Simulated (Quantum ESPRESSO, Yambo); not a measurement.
# Excitons of BP (honeycomb monolayer) on ever denser meshes, part 3 of 4

How far does the k mesh set the exciton binding of BP (honeycomb monolayer)?

Quantum ESPRESSO 7.5 and Yambo 5.3.0; PBE and many-body steps on it, plane waves. Known limits of the many-body steps: not at the basis limit; bindings not settled in the k mesh.

So far. Step 10 (Finite momentum (q 3)): The lowest state lies at 2.360 eV.

## Step 12: Kernel block larger than the screening

Level of this step: Bethe-Salpeter equation on PBE with a scissors shift, plane waves, norm-conserving pseudopotentials (Yambo).

bse9.in

```
optics
bss
bse
em1s
dipoles
rim_cut
rim_w
RandQpts= 3000000
RandGvec= 100 RL
CUTGeo= "slab z"
RandGvecW= 9 RL
Chimod= "HARTREE"
BSKmod= "SEX"
BSEmod= "resonant"
BSSmod= "d"
BSENGexx= 30 Ry
BSENGBlk= 30 Ry
% BSEQptR
 1 | 1 |
%
% BSEBands
 3 | 7 |
%
% BEnRange
 0 | 5 | eV
%
% BDmRange
 0.1 | 0.1 | eV
%
BEnSteps= 101
% BLongDir
 1 | 0 | 0 |
%
% BndsRnXs
 1 | 57 |
%
NGsBlkXs= 6 Ry
% LongDrXs
 1 | 1 | 0 |
%
% KfnQP_E
 1.024 | 1.0 | 1.0 |
%
WRbsWF
```

Command:

```sh
$ OMP_NUM_THREADS=1 mpirun -n 4 yambo -F bse9.in -J bse9,bse2_W -C bse9 > bse9.log
```

Log:

```text
 Yambo, version 5.3.0

 [02] CORE Variables Setup
 =========================

  [... cell, symmetries and grids as in the set-up ...]

  [02.05] Energies & Occupations
  ==============================

  [X] === General ===
  [X] Electronic Temperature                        :  0.000000  0.000000 [eV K]
  [X] Bosonic    Temperature                        :  0.000000  0.000000 [eV K]
  [X] Finite Temperature mode                       : no
  [X] El. density                                   :  0.63916E+23 [cm-3]
  [X] Fermi Level                                   : -2.490705 [eV]

  [X] === Gaps and Widths ===
  [X] Conduction Band Min                           :  0.898596 [eV]
  [X] Valence Band Max                              :  0.000000 [eV]
  [X] Filled Bands                                  :   4
  [X] Empty Bands                                   :    5  119
  [X] Direct Gap                                    :  0.898596 [eV]
  [X] Direct Gap localized at k                     :  12
  [X] Indirect Gap                                  :  0.898596 [eV]
  [X] Indirect Gap between kpts                     :  12  12
  [X] Last valence band width                       :  2.750236 [eV]
  [X] 1st conduction band width                     :  3.404645 [eV]

 [03] Transferred momenta grid and indexing
 ==========================================

 IBZ Q-points                                      :  12
 BZ  Q-points                                      :   81

 K/Q-points units:
 rlu = crystal or reduced units; cc = cartesian coordinates; iku = interal k-units

 Q [ 1]         [rlu]:  0.000000  0.000000  0.000000
 Q [ 2]         [rlu]:  0.21098E-17  0.11111       0.0000
 Q [ 3]         [rlu]:  0.42196E-17  0.22222       0.0000
[...]
[K+QP] Bosonic    Temperature                     :  0.000000  0.000000 [eV K]
  [K+QP] Finite Temperature mode                    : no
  [K+QP] El. density                                :  0.63916E+23 [cm-3]
  [K+QP] Fermi Level                                :  0.000000 [eV]

  [K+QP] === Gaps and Widths ===
  [K+QP] Conduction Band Min                        :  1.922596 [eV]
  [K+QP] Valence Band Max                           :  0.000000 [eV]
  [K+QP] Filled Bands                               :   4
  [K+QP] Empty Bands                                :    5  119
  [K+QP] Direct Gap                                 :  1.922596 [eV]
  [K+QP] Direct Gap localized at k                  :  12
  [K+QP] Indirect Gap                               :  1.922596 [eV]
  [K+QP] Indirect Gap between kpts                  :  12  12
  [K+QP] Last valence band width                    :  2.750236 [eV]
  [K+QP] 1st conduction band width                  :  3.404645 [eV]

  [coarse-grid] Minimum Bare Gap        [ev]:  0.898596
  [coarse-grid] Minimum Gap Correction  [ev]:  1.024000

  Eqp @ K [ 1]
  -13.68544  -4.13785  -1.66564  -1.66564   4.78202   5.68013   5.68013   6.09904
  Eqp @ K [ 2]
  -13.49835  -3.93461  -2.56911  -2.00883   4.97889   5.38360   6.33097   6.42164
  Eqp @ K [ 3]
  -12.94703  -4.45976  -3.33437  -2.68954   4.70386   5.74477   6.66276   7.06142
[...]
Eqp @ K [ 8]
  -11.45003  -7.27751  -4.16962  -1.67762   3.54484   4.98292   7.72864   8.91618
  Eqp @ K [ 9]
  -10.79020  -8.22616  -4.35644  -0.89914   2.47600   4.85511   8.96404   9.37051

 [07] Dipoles
 ============

  [07.01] Setup: observables and procedures
  =========================================

  [WARNING] [r,Vnl^pseudo] included in position and velocity dipoles.

  [WARNING] In case H contains other non local terms, these are neglected

 [08] Static Dielectric Matrix
 =============================

 [09] Bethe Salpeter Equation driver
 ===================================

[ERROR] STOP signal received while in[09.01.05.02] Screened interaction header I/O
[ERROR] Using screening with less G than Weh interaction
```

The job ended (4 MPI ranks of Arm Neoverse V1, shared host).

The run stopped with an error.

The program's words: [ERROR] STOP signal received while in[09.01.05.02] Screened interaction header I/O [ERROR] Using screening with less G than Weh interaction

The fault put into this input: kernel block larger than the screening.

## Step 13: Empty states on the mesh, 12×12×1 mesh, 33 bands

This step: Quantum ESPRESSO 7.5; DFT, PBE, plane waves, norm-conserving pseudopotentials.

pw.in

```
&control
  calculation = 'nscf'
  prefix = 'x'
  outdir = 'o'
  pseudo_dir = 'pseudo'
/
&system
  ibrav = 0
  nat = 2
  ntyp = 2
  ecutwfc = 68.0
  nbnd = 33
  force_symmorphic = .true.
/
&electrons
  conv_thr = 1e-9
  electron_maxstep = 80
  diago_full_acc = .true.
  diago_thr_init = 5e-6
/
ATOMIC_SPECIES
  B 10.81 B.upf
  P 30.974 P.upf
CELL_PARAMETERS angstrom
  3.2130031113 0.0000000002 0.0000000000
  -1.6065015558 2.7825423167 0.0000000000
  0.0000000000 0.0000000000 14.0000000000
ATOMIC_POSITIONS crystal
  B 0.3333333333 0.6666666667 0.5000000000
  P 0.6666666667 0.3333333333 0.5000000000
K_POINTS automatic
  12 12 1 0 0 0
```

Command:

```sh
$ OMP_NUM_THREADS=1 mpirun -n 4 pw.x -nk 4 -in pw.in > pw.out
```

Log:

```text
[banner, memory and clock lines left out]
Program PWSCF v.7.5 starts

     Atomic positions and unit cell read from directory:
     o/x.save/

     Message from routine setup:
     using ibrav=0 with symmetry is DISCOURAGED, use correct ibrav instead

     G-vector sticks info

     bravais-lattice index     =            0
     lattice parameter (alat)  =       6.0717  a.u.
     unit-cell volume          =     844.6515 (a.u.)^3
     number of atoms/cell      =            2
     number of atomic types    =            2
     number of electrons       =         8.00
[...]
11.0851  11.1306  15.9254  16.6379  16.6379  17.3054  18.5727  20.0272
[...]
22.3729

          k =-0.0000 0.0962 0.0000 (  7931 PWs)   bands (ev):

[...]
22.0983

          k =-0.0000 0.1925 0.0000 (  7968 PWs)   bands (ev):

[...]
11.5068  12.3044  14.9968  15.3624  16.2464  16.6397  17.5910  17.7224
    17.7357  18.1331  18.4426  18.9153  19.6235  19.7575  19.8198  19.9211
    20.0817

          k =-0.0000 0.2887 0.0000 (  8002 PWs)   bands (ev):

     [... further k-points ...]

     highest occupied, lowest unoccupied level (ev):    -2.4907   -1.5921

     XML data file, pseudopotentials, collected wavefunctions
```

The job ended after 10 s (4 MPI ranks; peak memory 0.38 GiB; 40 s of CPU time).

Numbers from this step:

```
gap                                                           : 0.8986 eV
k of the valence top                                          : 0.3333, 0.3333, 0
k of the conduction bottom                                    : 0.3333, 0.3333, 0
least direct gap                                              : 0.8986 eV
k points computed                                             : 19
lowest point of the top converged band, above the valence top : 21.66 eV
```

On this mesh the gap is 0.899 eV.

## Step 14: Conversion and set-up

This step: Yambo 5.3.0; conversion and set-up on PBE, plane waves, norm-conserving pseudopotentials.

Command:

```sh
$ (cd o/x.save; p2y > p2y.log; mv SAVE ../..); yambo > setup.log
```

Log:

```text
 Yambo, version 5.3.0

 [02] CORE Variables Setup
 =========================

  [02.01] Unit cells
  ==================

  Cell kind             :  HCP
  Atoms in the cell     :  B  P
  number of B  atoms    :  1
  number of P  atoms    :  1

  List of atomic masses
  Mass of B     :  10.81000
  Mass of P     :  30.97400

  List of atomic coordinates    : [cc]
  B1       : -0.49256E-09   3.5055       13.228      order 1
  P1       :   3.03585   1.75275  13.22808  order 2

  Alat factors          :   6.07170   5.25824  26.45617 [a.u.]
  Direct lattice volume :  844.6515 [a.u.]
[...]
rlu = crystal or reduced units; cc = cartesian coordinates; iku = interal k-units

 Q [ 1]         [rlu]:  0.000000  0.000000  0.000000
 Q [ 2]         [rlu]:  0.15824E-17  0.83333E-01   0.0000
 Q [ 3]         [rlu]:  0.31647E-17  0.16667       0.0000
[...]
Q [ 8]         [rlu]:  0.083333  0.083333  0.000000
 Q [ 9]         [rlu]:  0.083333  0.166667  0.000000
 Q [10]         [rlu]:  0.083333  0.250000  0.000000
     [... 7 further rows ...]
 Q [18]         [rlu]:  0.250000  0.333333  0.000000
 Q [19]         [rlu]:  0.333333  0.333333  0.000000

  [03.01] X indexes
  =================

   [03.01.01] Sigma indexes
   ========================

 [06] Game Over & Game summary
```

## Step 15: k mesh (12×12×1)

This step: Bethe-Salpeter equation on PBE with a scissors shift, plane waves, norm-conserving pseudopotentials.

bse10.in

```
optics
bss
bse
em1s
dipoles
rim_cut
rim_w
RandQpts= 3000000
RandGvec= 100 RL
CUTGeo= "slab z"
RandGvecW= 9 RL
Chimod= "HARTREE"
BSKmod= "SEX"
BSEmod= "resonant"
BSSmod= "d"
BSENGexx= 30 Ry
BSENGBlk= 4 Ry
% BSEQptR
 1 | 1 |
%
% BSEBands
 3 | 7 |
%
% BEnRange
 0 | 6 | eV
%
% BDmRange
 0.1 | 0.1 | eV
%
BEnSteps= 121
% BLongDir
 1 | 0 | 0 |
%
% BndsRnXs
 1 | 33 |
%
NGsBlkXs= 4 Ry
% LongDrXs
 1 | 1 | 0 |
%
% KfnQP_E
 1.024 | 1.0 | 1.0 |
%
WRbsWF
```

Command:

```sh
$ OMP_NUM_THREADS=1 mpirun -n 4 yambo -F bse10.in -J bse10 -C bse10 > bse10.log
```

Log:

```text
 Yambo, version 5.3.0

 [02] CORE Variables Setup
 =========================

  [... cell, symmetries and grids as in the set-up ...]

  [02.05] Energies & Occupations
  ==============================

  [X] === General ===
  [X] Electronic Temperature                        :  0.000000  0.000000 [eV K]
  [X] Bosonic    Temperature                        :  0.000000  0.000000 [eV K]
  [X] Finite Temperature mode                       : no
  [X] El. density                                   :  0.63916E+23 [cm-3]
[...]
< -Wc [G = 5,G`=0] > 0.323796E-4  0.00000 * < -Wc [G = 6,G`=0] >-0.142944E-4  0.00000
     < -Wc [G = 7,G`=0] >-0.142944E-4  0.00000 * < -Wc [G = 8,G`=0] >-0.189012E-5  0.00000
     < -Wc [G = 9,G`=0] >-0.189012E-5  0.00000

    [09.01.05.04] Screened interaction header I/O
    =============================================

    [09.01.05.05] Main kernel loop
    ==============================

    [09.01.05.06] Wave-Function Phases
    ==================================

    [BSE] WF phases found       :  87.54386 [o/o]

   [09.01.06] BSE solver(s) @q1
   ============================

   [09.01.07] Diago Solver @q1
   ===========================

 [12] Game Over & Game summary
```

This step gave:

```
transitions in the window                                      : 864
direct gap of the transition levels                            : 1.923 eV
lowest state                                                   : 1.204 eV
first strong exciton (over a fiftieth of the strongest listed) : 1.204 eV
binding of the lowest state below the direct gap               : 0.7188 eV
```

The lowest state lies at 1.204 eV, 0.719 eV under the direct gap.

The Im polarisability of the sheet has structure finer than the step of the table below, so its rows give means over 0.25 eV, whole bins alone (the curve runs from 0 to 6 eV). Peaks (eV: height): BSE 1.200: 26.8, 2.050: 22.9, 2.400: 12.5, 2.800: 9.82; no electron-hole interaction 1.900: 19.2, 2.850: 18.4, 3.100: 14.6, 3.800: 13.5.

Sheet polarisability (bohr); field along x; broadening 0.1 eV; transition window only. Limits: finite bands, cutoff and mesh; exciton not shown settled in the k mesh. Im polarisability of the sheet against photon energy; means over each step:

| photon energy (eV) | BSE | no electron-hole interaction |
| --- | --- | --- |
| 0.25 | 0.421 | 0.139 |
| 0.50 | 0.707 | 0.178 |
| 0.75 | 1.55 | 0.240 |
| 1.00 | 7.01 | 0.352 |
| 1.25 | 18.1 | 0.594 |
| 1.50 | 4.26 | 1.35 |
| 1.75 | 4.08 | 6.83 |
| 2.00 | 16.2 | 12.4 |
| 2.25 | 11.8 | 2.70 |
| 2.50 | 8.67 | 2.41 |
| 2.75 | 7.69 | 9.86 |
| 3.00 | 4.62 | 13.9 |
| 3.25 | 1.91 | 8.43 |
| 3.50 | 1.57 | 6.37 |
| 3.75 | 1.05 | 10.2 |
| 4.00 | 0.976 | 4.29 |
| 4.25 | 0.486 | 3.81 |
| 4.50 | 0.353 | 2.44 |
| 4.75 | 0.464 | 2.18 |
| 5.00 | 0.746 | 0.713 |
| 5.25 | 0.546 | 0.450 |
| 5.50 | 0.815 | 0.734 |
| 5.75 | 1.55 | 1.10 |

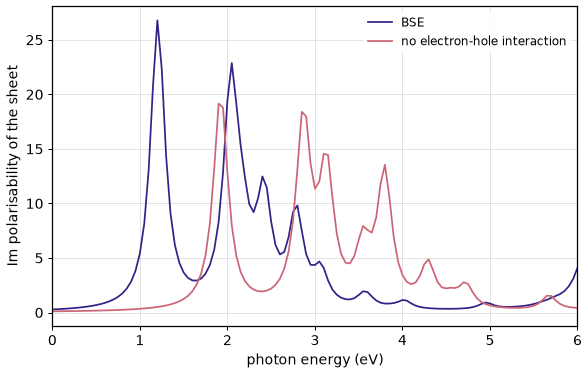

Im polarisability of the sheet against photon energy.

The window of bands is narrower than in the first exciton run, so this row is not like for like with it.

## Step 16: Empty states on the mesh, 18×18×1 mesh, 33 bands

This step: Quantum ESPRESSO 7.5; DFT, PBE, plane waves, norm-conserving pseudopotentials.

pw.in: that of step 13 with these lines changed.

```diff
@@ -31,2 +31,2 @@
 K_POINTS automatic
-  12 12 1 0 0 0
+  18 18 1 0 0 0
```

Command:

```sh
$ OMP_NUM_THREADS=1 mpirun -n 4 pw.x -nk 4 -in pw.in > pw.out
```

Log:

```text
[banner, memory and clock lines left out]
Program PWSCF v.7.5 starts

     Atomic positions and unit cell read from directory:
     o/x.save/

     Message from routine setup:
     using ibrav=0 with symmetry is DISCOURAGED, use correct ibrav instead

     G-vector sticks info

     bravais-lattice index     =            0
     lattice parameter (alat)  =       6.0717  a.u.
     unit-cell volume          =     844.6515 (a.u.)^3
     number of atoms/cell      =            2
     number of atomic types    =            2
     number of electrons       =         8.00
[...]
11.0851  11.1306  15.9254  16.6379  16.6379  17.3054  18.5727  20.0272
[...]
22.3729

          k =-0.0000 0.0642 0.0000 (  7925 PWs)   bands (ev):

[...]
21.6831

          k =-0.0000 0.1283 0.0000 (  7938 PWs)   bands (ev):

[...]
11.4172  11.5832  15.1944  16.6865  17.0725  17.4420  17.5149  18.1509
    18.4557  18.4923  19.1942  19.9499  20.3468  20.5271  20.6666  20.7135
    21.3623

          k =-0.0000 0.1925 0.0000 (  7968 PWs)   bands (ev):

     [... further k-points ...]

     highest occupied, lowest unoccupied level (ev):    -2.4907   -1.5921

     XML data file, pseudopotentials, collected wavefunctions
```

Run time: 19 s. Hardware: 4 MPI ranks; peak memory 0.38 GiB.

Numbers from this step:

```
gap                                                           : 0.8986 eV
k of the valence top                                          : 0.3333, 0.3333, 0
k of the conduction bottom                                    : 0.3333, 0.3333, 0
least direct gap                                              : 0.8986 eV
k points computed                                             : 37
lowest point of the top converged band, above the valence top : 21.43 eV
```

On this mesh the gap is 0.899 eV.

## Step 17: Conversion and set-up

This step: Yambo 5.3.0; conversion and set-up on PBE, plane waves, norm-conserving pseudopotentials.

Command:

```sh
$ (cd o/x.save; p2y > p2y.log; mv SAVE ../..); yambo > setup.log
```

Log:

```text
 Yambo, version 5.3.0

 [02] CORE Variables Setup
 =========================

  [02.01] Unit cells
  ==================

  Cell kind             :  HCP
  Atoms in the cell     :  B  P
  number of B  atoms    :  1
  number of P  atoms    :  1

  List of atomic masses
  Mass of B     :  10.81000
  Mass of P     :  30.97400

  List of atomic coordinates    : [cc]
  B1       : -0.49256E-09   3.5055       13.228      order 1
  P1       :   3.03585   1.75275  13.22808  order 2

  Alat factors          :   6.07170   5.25824  26.45617 [a.u.]
  Direct lattice volume :  844.6515 [a.u.]
[...]
Q [ 1]         [rlu]:  0.000000  0.000000  0.000000
 Q [ 2]         [rlu]:  0.10549E-17  0.55556E-01   0.0000
 Q [ 3]         [rlu]:  0.21098E-17  0.11111       0.0000
[...]
Q [ 8]         [rlu]:  0.73843E-17  0.38889       0.0000
 Q [ 9]         [rlu]:  0.84392E-17  0.44444       0.0000
 Q [10]         [rlu]: -0.94941E-17 -0.50000       0.0000
     [... 25 further rows ...]
 Q [36]         [rlu]:  0.277778  0.333333  0.000000
 Q [37]         [rlu]:  0.333333  0.333333  0.000000

  [03.01] X indexes
  =================

   [03.01.01] Sigma indexes
   ========================

 [06] Game Over & Game summary
```

(Continued in part 4 of 4.)

[Paths, hosts, dates, memory and timing lines, banners, echoed tables and standing remarks are left out of the program output.]

[Logs are printed without paths, hosts, clocks, repeated set-up lines and the standing remarks that a program may print on its own settings, such as how far it seeks lower states.]

[Runs of the session that timed out or met a known fault of the program may be left out.]

[Hosts, paths, dates, database ids (printed as entryN), source tags and the programs' standing remarks are cut or masked in the printed files.]
